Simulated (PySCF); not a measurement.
**N$_{2}$SeO$_{2}$: geometry relaxation**

N$_{2}$SeO$_{2}$, SMILES O=[Se]=O.N#N, computed with PBE0-D3(BJ)/def2-SVPD geometry optimisation, gas phase (PySCF 2.14.0).

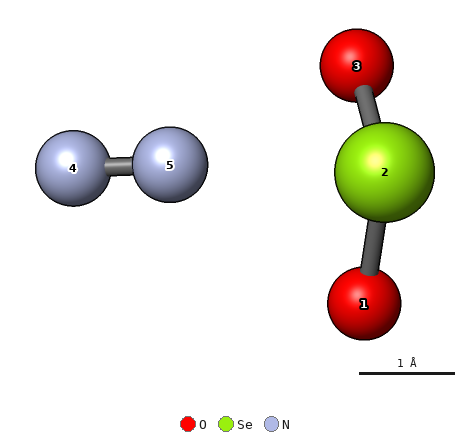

Figure 1. The structure as given in the input (ball-and-stick view, seen at a tilt; atoms are numbered from 1 in the order of the input).

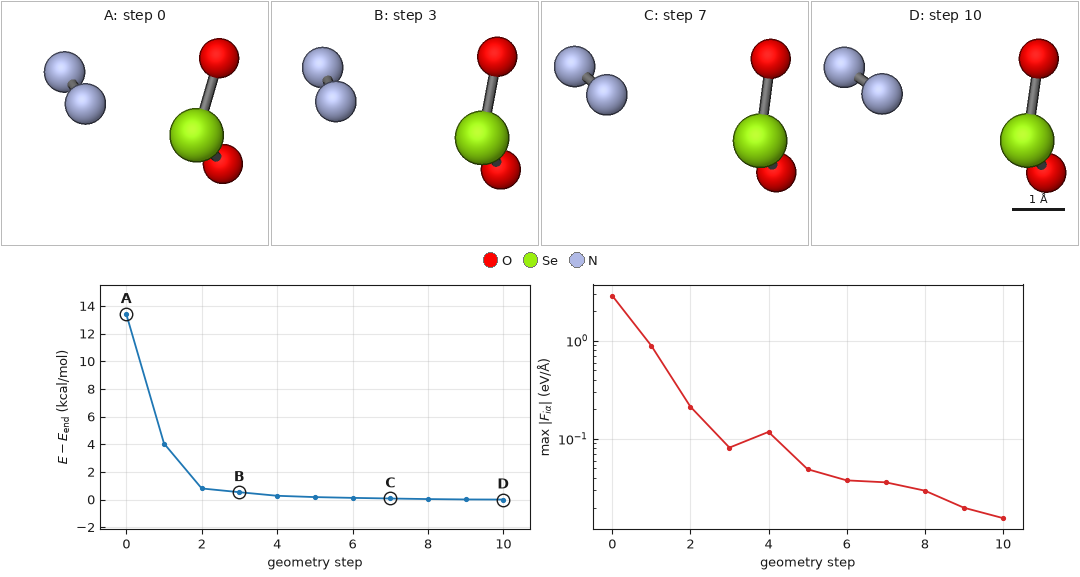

Figure 2. Frames of the relaxation (ball-and-stick view, seen at a tilt) above the curves, on which the letters mark them (steps are counted from 0).

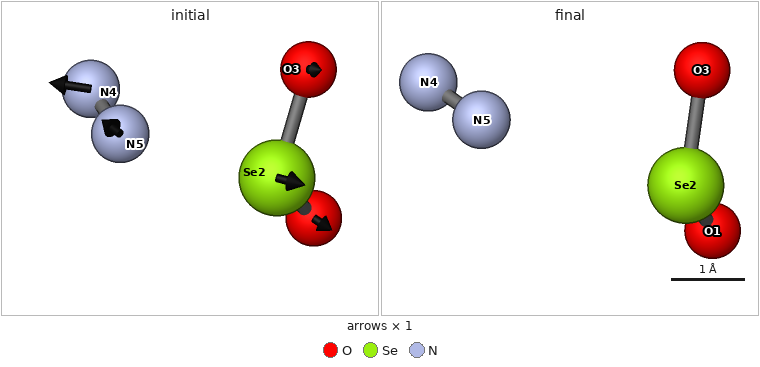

Figure 3. Before (left) and after (right) the relaxation, at one scale (ball-and-stick view, seen at a tilt). The black arrows give the displacements, at true length. The largest move after the best rigid fit is that of N4, 0.60 Å. By element the largest moves are N 0.60 Å, Se 0.43 Å, O 0.32 Å. Distances before and after: O1–Se2 1.560 → 1.608 Å, N4–N5 1.090 → 1.097 Å. Among the angles that change: O1–Se2–O3 108.3° → 114.6°. Over 10 geometry steps the energy falls by 13.4 kcal/mol. The largest force component goes from 2.9 to 0.016 eV/Å. (Atoms are counted from 1 in the order of the input.)

The input and output of the run follow.

## The input
```
{"job": {"xc": "PBE0", "basis": "def2-SVPD", "d3": "d3bj", "grid": 2, "kind": "geom", "shake": 0.01}, "charge": 0, "multiplicity": 1, "parts": [{"atoms": "0-2", "charge": 0, "multiplicity": 1}, {"atoms": "3-4", "charge": 0, "multiplicity": 1}]}
O     -1.277889    -0.226742    -0.436829
Se    -0.188776     0.547275     0.369016
O      1.186114     0.337998    -0.341112
N     -0.576618     2.978932    -1.842250
N     -0.582322     2.615707    -0.814366
```

The first line tells a small driver script what to run in PySCF; the rest is the geometry in Å.

Launched with:
```bash
OMP_NUM_THREADS=1 python <driver script> task.json out
```

## The program's output
```
step   0  E = -2660.38736618  max force = 0.056021
step   1  E = -2660.40227860  max force = 0.017323
step   2  E = -2660.40745907  max force = 0.004146
step   3  E = -2660.40789054  max force = 0.001584
step   4  E = -2660.40830349  max force = 0.002291
step   5  E = -2660.40845446  max force = 0.000954
step   6  E = -2660.40854482  max force = 0.000735
step   7  E = -2660.40861638  max force = 0.000701
step   8  E = -2660.40868348  max force = 0.000578
step   9  E = -2660.40872701  max force = 0.000387
step  10  E = -2660.40873903  max force = 0.000303
optimisation converged
```

## Trajectory as extended XYZ (Å, eV, eV/Å), 11 frames, from step=0 to step=10
```
5
Properties=species:S:1:pos:R:3:forces:R:3 step=0 energy=-72392.82758
O    -1.2779   -0.2267   -0.4368   -2.5764  -1.2544  -1.1443
Se   -0.1888    0.5473    0.3690   -0.0749   0.0475   2.7978
O     1.1861    0.3380   -0.3411    2.8807   0.0029  -0.8860
N    -0.5766    2.9789   -1.8422   -0.0098   0.5212  -1.2866
N    -0.5823    2.6157   -0.8144   -0.2197   0.6829   0.5191
5
Properties=species:S:1:pos:R:3:forces:R:3 step=1 energy=-72393.23337
O    -1.3369   -0.3021   -0.3948   -0.0147   0.1658   0.2449
Se   -0.1707    0.4536    0.4245    0.1949  -0.8908  -0.0944
O     1.2660    0.2932   -0.2912   -0.0694   0.1351   0.2390
N    -0.5820    3.0230   -1.9036   -0.0161   0.1330  -0.1919
N    -0.6030    2.7143   -0.8513   -0.0946   0.4569  -0.1977
5
Properties=species:S:1:pos:R:3:forces:R:3 step=2 energy=-72393.37434
O    -1.3404   -0.4000   -0.3158    0.0682   0.0206   0.0162
Se   -0.1363    0.2844    0.5048    0.0264  -0.1286   0.0787
O     1.3036    0.1959   -0.2099   -0.0733  -0.0125   0.0039
N    -0.5865    3.0750   -1.9985   -0.0082   0.1069  -0.2132
N    -0.6440    2.9051   -0.9168   -0.0130   0.0135   0.1145
5
Properties=species:S:1:pos:R:3:forces:R:3 step=3 energy=-72393.38608
O    -1.3310   -0.4271   -0.2909   -0.0220   0.0015   0.0175
Se   -0.1280    0.2439    0.5396    0.0185  -0.0815   0.0341
O     1.3032    0.1653   -0.1906    0.0147   0.0111   0.0121
N    -0.5953    3.1173   -2.0240   -0.0156   0.0658  -0.0190
N    -0.6468    2.9283   -0.9440    0.0044   0.0030  -0.0447
5
Properties=species:S:1:pos:R:3:forces:R:3 step=4 energy=-72393.39732
O    -1.3265   -0.4756   -0.2378   -0.0255  -0.0130  -0.0090
Se   -0.1117    0.1693    0.5955    0.0008  -0.0010   0.0441
O     1.3114    0.1178   -0.1518    0.0251   0.0030  -0.0154
N    -0.6168    3.2130   -2.0657   -0.0141   0.0204   0.0981
N    -0.6446    2.9463   -1.0008    0.0138  -0.0094  -0.1178
5
Properties=species:S:1:pos:R:3:forces:R:3 step=5 energy=-72393.40143
O    -1.3237   -0.5069   -0.2000   -0.0131  -0.0065   0.0014
Se   -0.1012    0.1241    0.6332   -0.0009   0.0140   0.0047
O     1.3144    0.0903   -0.1298    0.0099   0.0043  -0.0071
N    -0.6356    3.2916   -2.0852   -0.0076   0.0165   0.0491
N    -0.6367    2.9370   -1.0463    0.0118  -0.0283  -0.0481
5
Properties=species:S:1:pos:R:3:forces:R:3 step=6 energy=-72393.40388
O    -1.3233   -0.5291   -0.1688   -0.0012  -0.0040   0.0066
Se   -0.0934    0.0950    0.6592   -0.0026   0.0241  -0.0165
O     1.3149    0.0747   -0.1181   -0.0021   0.0013  -0.0036
N    -0.6530    3.3624   -2.0887   -0.0046   0.0164   0.0164
N    -0.6251    2.9108   -1.0888    0.0106  -0.0378  -0.0029
5
Properties=species:S:1:pos:R:3:forces:R:3 step=7 energy=-72393.40583
O    -1.3249   -0.5416   -0.1454    0.0054  -0.0055   0.0096
Se   -0.0884    0.0836    0.6721   -0.0035   0.0301  -0.0278
O     1.3122    0.0709   -0.1191   -0.0070  -0.0033  -0.0017
N    -0.6681    3.4200   -2.0749   -0.0006   0.0149   0.0020
N    -0.6106    2.8718   -1.1260    0.0057  -0.0361   0.0179
5
Properties=species:S:1:pos:R:3:forces:R:3 step=8 energy=-72393.40766
O    -1.3285   -0.5433   -0.1315    0.0090  -0.0102   0.0108
Se   -0.0864    0.0935    0.6682   -0.0039   0.0297  -0.0288
O     1.3064    0.0800   -0.1363   -0.0057  -0.0093  -0.0012
N    -0.6777    3.4594   -2.0423    0.0032   0.0101  -0.0046
N    -0.5959    2.8207   -1.1539   -0.0026  -0.0204   0.0238
5
Properties=species:S:1:pos:R:3:forces:R:3 step=9 energy=-72393.40884
O    -1.3317   -0.5344   -0.1346    0.0096  -0.0142   0.0098
Se   -0.0879    0.1201    0.6478   -0.0032   0.0199  -0.0167
O     1.3011    0.0963   -0.1628   -0.0007  -0.0127  -0.0025
N    -0.6750    3.4585   -2.0135    0.0024   0.0046  -0.0007
N    -0.5920    2.7872   -1.1494   -0.0081   0.0024   0.0100
5
Properties=species:S:1:pos:R:3:forces:R:3 step=10 energy=-72393.40917
O    -1.3312   -0.5329   -0.1369    0.0071  -0.0156   0.0081
Se   -0.0871    0.1328    0.6353   -0.0018   0.0135  -0.0079
O     1.3000    0.1015   -0.1780    0.0028  -0.0118  -0.0035
N    -0.6709    3.4511   -2.0045    0.0010   0.0039   0.0013
N    -0.5962    2.7817   -1.1383   -0.0092   0.0100   0.0020
```

## Summary

- outcome: converged
- total energy: −2660.408739 hartree
- dipole moment: 2.75 D
- point group: C1
- hardware: 1 CPU thread, shared host
- wall time: 65 s
- peak memory: 0.53 GiB

Hardware: one thread of Arm Neoverse V2. The machine was shared with other jobs.
